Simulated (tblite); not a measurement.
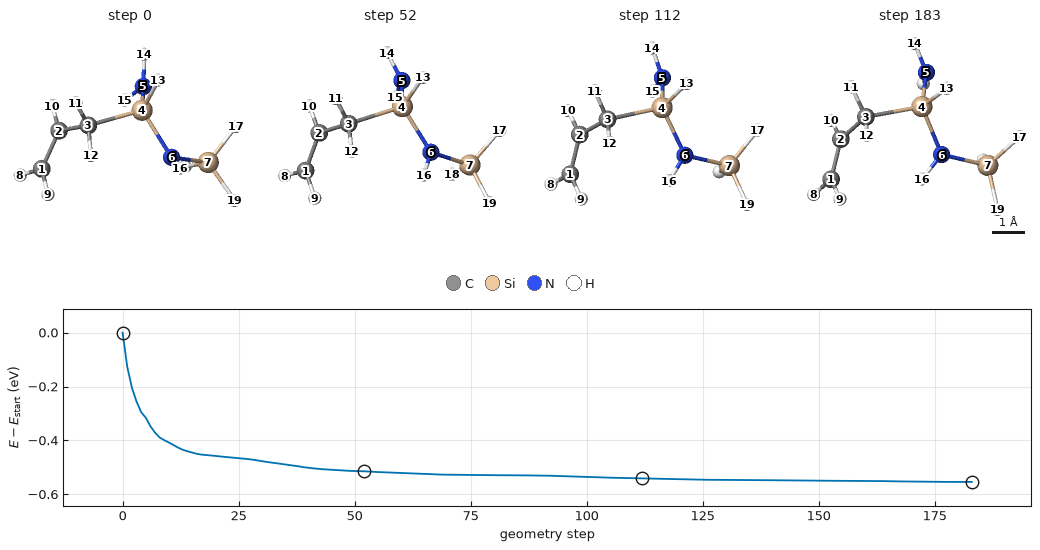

Frames of a relaxation of C₃H₁₂N₂Si₂, marked on the history of the run. Style: ball-and-stick. Shown at a tilt.

These are results of GFN2-xTB geometry optimisation, gas phase in tblite 0.8.0, not measurements. 

> Describe the path.

Over 183 geometry steps the energy falls by 0.554 eV. H16 moves most after the best rigid fit: 1.88 Å. Largest moves by element: H 1.88 Å, N 0.64 Å, C 0.54 Å, Si 0.12 Å. Some distances before and after: C3–Si4 1.871 → 1.919 Å, Si4–N6 1.770 → 1.727 Å, Si4–N5 1.762 → 1.724 Å, N6–Si7 1.763 → 1.727 Å. Among the angles between lasting bonds that change: Si4–N6–Si7 115.4° → 128.9°, C1–C2–C3 115.7° → 124.9°, C3–C2–H10 122.6° → 115.4°. Among other motions, groups turn about C3–Si4 by about 45°, Si4–N5 by about 45°. Cost: 2.4 s on 1 thread of Arm Neoverse N1 (shared host). From step 0 to 52: H16 moves most (0.76 Å), energy −0.515 eV. From step 52 to 112: H16 moves most (0.74 Å), energy −0.026 eV. From step 112 to 183: H atoms move most (0.45 Å), energy −0.013 eV.
